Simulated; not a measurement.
# Y: single-point calculation

- system: Y (R-3m, 2 atoms in the cell)
- method: DFT, PBE, dispersion d4, paw_fr, spin-orbit coupling

The structure was built on a prototype by a generator; it need not be a known phase. Figures and captions count atoms from 1; the log counts them from 0 in places.

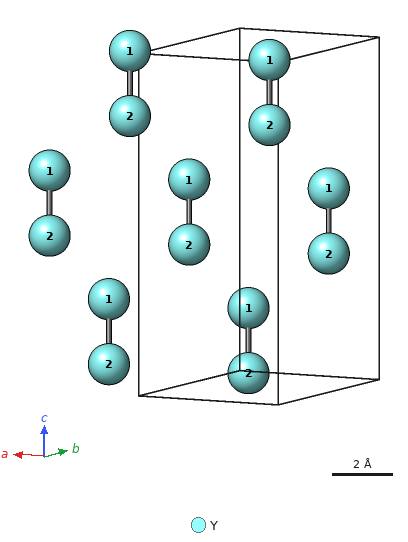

Figure 1. The structure (ball-and-stick view of the cell 3 times as large as that of the calculation, set on its symmetry axes, repeated 2 × 1 × 1, seen at an oblique angle; atoms are numbered from 1 in the order of the input). An atom can appear more than once, as a periodic image.

Input
```yaml
crystal:
  lattice:
    - [0.0, 3.4531162769, 3.4531162769]
    - [3.4531162769, 0.0, 3.4531162769]
    - [3.4531162769, 3.4531162769, 0.0]
  atoms:
    - { symbol: "Y", position: [-0.215, -0.095, -0.095] }
    - { symbol: "Y", position: [0.215, 0.095, 0.095] }
kpoints:
  mp_grid: { grid: [8, 8, 8] }
scf:
  occupations: { method: fermi_dirac, width: 0.05 }
hamiltonian:
  xc: pbe
  pseudopotentials: { kind: paw_fr }
  dispersion: d4
output:
  forces: true
  stress: true
  eigenvalues: true
  populations: true
magnetization:
  noncollinear: true
  spin_orbit: true
```

Launch command:
```bash
dft run input.yaml --threads 1 --pin off --max-ram 2048MiB --backend cpu --events-out ev --progress --plain --runs-dir out
```

What the program printed
```
Engine: dft, x86_64-unknown-linux-gnu
Pseudopotentials: kind: paw_fr
Pseudopotential: Y, paw_fr, valence charge 11, recommended cutoff 420 eV (normal), Y.paw#standard-fr
Functional definition: PBE
  parameter kappa = 0.804
  parameter beta = 0.06672455060314922
  exchange = pbe_x(kappa = kappa, mu = beta*pi^2/3)
  correlation = pbe_c(beta = beta)
non-collinear run that drives no moment, with spin-orbit: no starting moment large enough to seed its density (crystal.atoms[].spin), no starting occupations that ask for one, no magnetisation constraint and no magnetic field, so the semilocal B_xc is pinned to zero
Crystal: 2 atoms, lattice volume = 82.350 Å³
Basis set: ecut = 420 eV, 1639 PW (Γ), exchange–correlation on 72×72×72 points (8 copies of the dense FFT grid, shifted against one another)
Bands: 30, of which v1, the nominal top of the filled ones, is band 22 counted from 1 (21 counted from 0)
Symmetry: 12 space group operations + 12 with time reversal
Magnetic group: BNS 166.98 (UNI 1328), of the structure as read, at distance tolerance 4.4e-5 Å
k-points: 65 of 512
Projection manifold: j_resolved (fully-relativistic pseudo-atomic orbitals)
Non-local potential: Y, projectors of the file, l = 0: 3, l = 1: 4, l = 2: 4, l = 3: 2
PAW form: soft (Blöchl's): semilocal exchange-correlation on the pseudo side does not see the compensation charge
PAW one-centre angular grid: Y, 590 points (default); XC on 64 Gauss nodes
Initial density: superposition of atomic densities (chi_scale 0.1, normalization cell)
Initial wavefunctions: pseudopotential atomic-orbital guess
Functional: x = pbe(κ = 0.804, μ = 0.2195149727645171), c = pbe(β = 0.06672455060314922)
SCF iter   1: F=—  HF=-7695.069039 eV  |F-HF|=—  |Δ(HF+E_count)|=         —  Δρ=4.88e-2  dr2=3.48e0  dr2_m=0.00e0 (ungated)  ethr=3.10e-3  |M|=0.00e0 ∫|m|=0.00e0 μB  |m|>n=0.0e0 m-floor=0.0e0 τ_xc=0.0e0  β_m=0.30  ⟨swp⟩=6.3  Hψ=4928  notcnv=0
preconditioner: auto → Kerker (q_TF=auto, 2.190 Å⁻¹)  [metal: Δε(μ)=0.013 eV  Ē_g=2.021 eV  σ=0.050 eV  W_gap=0.07  n_scr=14 (ndim 8)  ℏωp=10.0 eV  f_vac=0.000  D(μ)=4.24/eV (n_scr^D=50)]
spin=Noncollinear: Kerker preconditioning applied to the charge; magnetization (m_x, m_y, m_z) channels mix plain (no charge-response kernel on spin).
SCF iter   2: F=—  HF=-7694.587293 eV  |F-HF|=—  |Δ(HF+E_count)|=   4.82e-1  Δρ=3.32e-2  dr2=1.65e0  dr2_m=0.00e0 (ungated)  ethr=3.10e-3  |M|=0.00e0 ∫|m|=0.00e0 μB  |m|>n=0.0e0 m-floor=0.0e0 τ_xc=0.0e0  β_m=0.63  ⟨swp⟩=2.0  Hψ=1389  notcnv=0  defer=10
SCF iter   3: F=—  HF=-7694.206634 eV  |F-HF|=—  |Δ(HF+E_count)|=   3.81e-1  Δρ=4.16e-3  dr2=1.11e-2  dr2_m=0.00e0 (ungated)  ethr=3.10e-3  |M|=0.00e0 ∫|m|=0.00e0 μB  |m|>n=0.0e0 m-floor=0.0e0 τ_xc=0.0e0  β_m=0.81  ⟨swp⟩=3.2  Hψ=2006  notcnv=0  defer=12
SCF iter   4: F=—  HF=-7694.205663 eV  |F-HF|=—  |Δ(HF+E_count)|=   9.71e-4  Δρ=1.32e-3  dr2=3.52e-3  dr2_m=0.00e0 (ungated)  ethr=5.06e-5  |M|=0.00e0 ∫|m|=0.00e0 μB  |m|>n=0.0e0 m-floor=0.0e0 τ_xc=0.0e0  β_m=0.91  ⟨swp⟩=2.6  Hψ=2105  notcnv=0  defer=16
SCF iter   5: F=—  HF=-7694.205200 eV  |F-HF|=—  |Δ(HF+E_count)|=   4.63e-4  Δρ=4.41e-4  dr2=3.92e-4  dr2_m=0.00e0 (ungated)  ethr=1.60e-5  |M|=0.00e0 ∫|m|=0.00e0 μB  |m|>n=0.0e0 m-floor=0.0e0 τ_xc=0.0e0  β_m=0.95  ⟨swp⟩=1.6  Hψ=1044  notcnv=0  defer=16
SCF iter   6: F=—  HF=-7694.205153 eV  |F-HF|=—  |Δ(HF+E_count)|=   4.65e-5  Δρ=8.71e-5  dr2=1.33e-5  dr2_m=0.00e0 (ungated)  ethr=1.78e-6  |M|=0.00e0 ∫|m|=0.00e0 μB  |m|>n=0.0e0 m-floor=0.0e0 τ_xc=0.0e0  β_m=0.98  ⟨swp⟩=2.0  Hψ=1123  notcnv=0  defer=16
SCF iter   7: F=—  HF=-7694.205204 eV  |F-HF|=—  |Δ(HF+E_count)|=   5.05e-5  Δρ=1.94e-5  dr2=6.72e-7  dr2_m=0.00e0 (ungated)  ethr=6.04e-8  |M|=0.00e0 ∫|m|=0.00e0 μB  |m|>n=0.0e0 m-floor=0.0e0 τ_xc=0.0e0  β_m=0.99  ⟨swp⟩=2.0  Hψ=1162  notcnv=0  defer=16
SCF iter   8: F=-7694.205204 eV  HF=-7694.205204 eV  |F-HF|=1.14e-8  |Δ(HF+E_count)|=   1.46e-7  Δρ=4.06e-6  dr2=1.56e-8  dr2_m=0.00e0 (ungated)  ethr=4.55e-10  |M|=0.00e0 ∫|m|=0.00e0 μB  |m|>n=0.0e0 m-floor=0.0e0 τ_xc=0.0e0  ⟨swp⟩=6.3  Hψ=3861  notcnv=0
SCF 1 converged in 8 iterations: F = -7694.205204 eV  dr2 = 1.56e-8
  greatest PAW one-centre occupation: 0.992 electrons in one spin orbital (limit 2), on the Y atom at site 1 (counted from 0), in its partial waves of l = 0
SCF converged after 8 iterations
Magnetization: |M| = 0.0000 μB,  M = (+0.0000, +0.0000, +0.0000) μB
Absolute magnetization: 0.0000 μB (∫|m|)
  site 0: m = (+0.0000, +0.0000, +0.0000) μB, |m| = 0.0000 μB  (R = 0.94 Å)
  site 1: m = (+0.0000, +0.0000, +0.0000) μB, |m| = 0.0000 μB  (R = 0.94 Å)
Free energy (F): -7694.205204 eV
Harris-Foulkes:  -7694.205204 eV  (|F-HF|=1.14e-8)
Internal energy: -7694.162633 eV  (E = F + TS)
E sigma→0 (E₀):  -7694.183918 eV
Entropy (-TS):   -0.042571 eV (-21.286 meV/atom)
Fermi energy:    6.372535 eV
--- Per-component energies (eV) ---
  E_band       = -304.670305
  E_kinetic    = 621.002720
  E_local      = -1678.218364  (includes V_loc(G=0)·N_el)
  E_nonlocal   = 102.640408
  E_hartree    = 578.141981
  E_xc         = -346.852214
  E_vxc        = -398.643318  (∫ρ·V_xc dr)
  E_paw        = -5653.201234  (= ΣΔE_a)
  E_vpaw       = -107.734917  (= ΣTr[D̂ρ^β])
  E_aug_tail   = 0.000006  (compensation charges beyond the density's cutoff)
  E_ewald      = -1317.282042
  E_disp       = -0.393892  (pairwise vdW)
  E_smearing   = -0.042571  (= −TS)
  E_closure    = 0.000000  (closes the sum)
  Σ components = -7694.205204   (vs F -7694.205204, Δ=0.00e0)
--- Forces (eV/Å), atoms counted from 1 ---
  atom   1  Y     -2.74218946     2.74218946     2.74218946
  atom   2  Y      2.74218946    -2.74218946    -2.74218946
  max |Σ_I F_I| component: 4.44e-16 eV/Å
--- Stress (GPa, compression-positive) ---
        3.685213      -9.423145      -9.423145
       -9.423145       3.685213       9.423145
       -9.423145       9.423145       3.685213
  P = ⅓ Tr σ = 3.6852 GPa (36.852 kbar)
--- Band table (eV; the first three rows and the last of 65) ---
  k-point 0: bands = ["-36.6631", "-36.6631", "-35.5276", "-35.5276", "-18.5843", "-18.5843", "-17.0015", "-17.0015", "-16.1906", "-16.1906", "-15.8922", "-15.8922", "-15.4100", "-15.4100", "-14.0069", "-14.0069", "3.1122", "3.1122", "6.6246", "6.6246", "6.6644", "6.6644", "7.1362", "7.1362", "7.1411", "7.1411", "8.6852", "8.6852", "8.9412", "8.9412"]
  k-point 1: bands = ["-36.6595", "-36.6595", "-35.5320", "-35.5320", "-18.5769", "-18.5769", "-17.0160", "-17.0160", "-16.1844", "-16.1844", "-15.9017", "-15.9017", "-15.3939", "-15.3939", "-14.0145", "-14.0145", "3.3014", "3.3014", "6.4828", "6.4828", "6.5987", "6.5987", "7.1734", "7.1734", "7.3069", "7.3069", "8.3544", "8.3544", "9.0368", "9.0368"]
  k-point 2: bands = ["-36.6505", "-36.6505", "-35.5428", "-35.5428", "-18.5584", "-18.5584", "-17.0515", "-17.0515", "-16.1658", "-16.1658", "-15.9286", "-15.9286", "-15.3536", "-15.3536", "-14.0340", "-14.0340", "3.8374", "3.8374", "6.1997", "6.1997", "6.5941", "6.5941", "7.0681", "7.0681", "7.5908", "7.5908", "7.9876", "7.9876", "8.5404", "8.5404"]
  k-point 64: bands = ["-36.5876", "-36.5876", "-35.6207", "-35.6207", "-18.4066", "-18.4066", "-17.2302", "-17.2302", "-16.1536", "-16.1536", "-15.9213", "-15.9213", "-15.1120", "-15.1120", "-14.2132", "-14.2132", "4.7238", "4.7238", "5.4437", "5.4437", "6.0629", "6.0629", "6.0901", "6.0901", "6.8004", "6.8004", "6.8324", "6.8324", "9.1493", "9.1493"]
--- Löwdin populations: 2 sites ---
  site symbol       q [e]
     0      Y     10.9529
     1      Y     10.9529
  spilling = 0.004286 (of n_electrons = 22.000000)
```

File populations.tsv
```
# site	symbol	l	j	q
# orbitals = lowdin
# n_electrons = 22.000000
# spilling = 0.004286
0	Y	0_4S	0.5	1.921384
0	Y	0_5S	0.5	0.791300
0	Y	1_4P	0.5	1.965526
0	Y	1_4P	1.5	3.923133
0	Y	2_4D	1.5	0.957799
0	Y	2_4D	2.5	1.393710
1	Y	0_4S	0.5	1.921384
1	Y	0_5S	0.5	0.791300
1	Y	1_4P	0.5	1.965526
1	Y	1_4P	1.5	3.923133
1	Y	2_4D	1.5	0.957799
1	Y	2_4D	2.5	1.393710
```

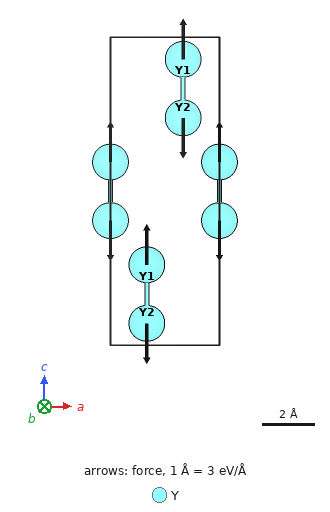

Figure 2. Forces on the atoms as black arrows (ball-and-stick view of the cell 3 times as large as that of the calculation, set on its symmetry axes, along the b axis; atoms are numbered from 1 in the order of the input). The largest act on Y1, Y2 (4.75 eV/Å). The geometry is not a stationary point of this energy.

Results in brief

| quantity | value |
| --- | --- |
| outcome | converged |
| space group (tolerance 0.01 Å) | R-3m (166) |
| electrons treated | 22 |
| free energy | −7694.2052 eV |
| Fermi energy | 6.373 eV |
| net moment of the cell | 0.00 μB |
| integrated absolute moment | 0.00 μB |
| pressure | 3.69 GPa |
| largest force (length of the vector) | 4.750 eV/Å |
| hardware | 1 thread of Intel Xeon (Sapphire Rapids), 64 GiB of memory available, shared host |
| wall time | 17 s |
| peak memory | 0.61 GiB |

Remarks

Settings chosen away from the usual ones: hamiltonian.dispersion = "d4", hamiltonian.pseudopotentials = {"kind": "paw_fr"}, magnetization = {"noncollinear": true, "spin_orbit": true}.
